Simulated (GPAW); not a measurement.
# What passes: Li chain with a Si atom on top of one atom

The transmission of a Li chain with a Si atom on top of one atom, at zero bias (PBE in GPAW, DZP basis). The grey steps count the channels that the perfect lead has open at each energy, the most that could pass. The atoms stand where they were built, without relaxation. Both spins are treated alike.

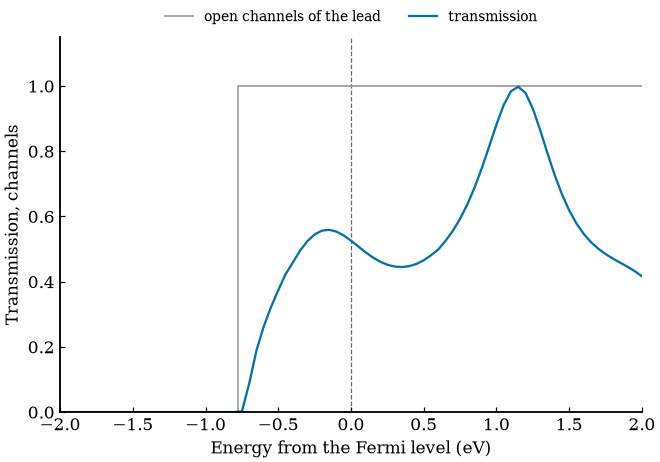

At the Fermi level the lead offers one channel for each spin, of which 0.526 gets through. That makes a conductance of 0.526 G₀ (G₀ = 2e²/h). The leads are straight, evenly spaced chains, which a free chain of such atoms needn't be.

Unless a measurement is named, the values are calculated.

Cost of the run (GPAW, transmission, PBE, LCAO, Li11Si, 12 atoms, k-mesh 1×1×3, basis dzp, transverse mesh 1×1): 28 s of wall time on 1 thread of Arm Neoverse V2, shared host.
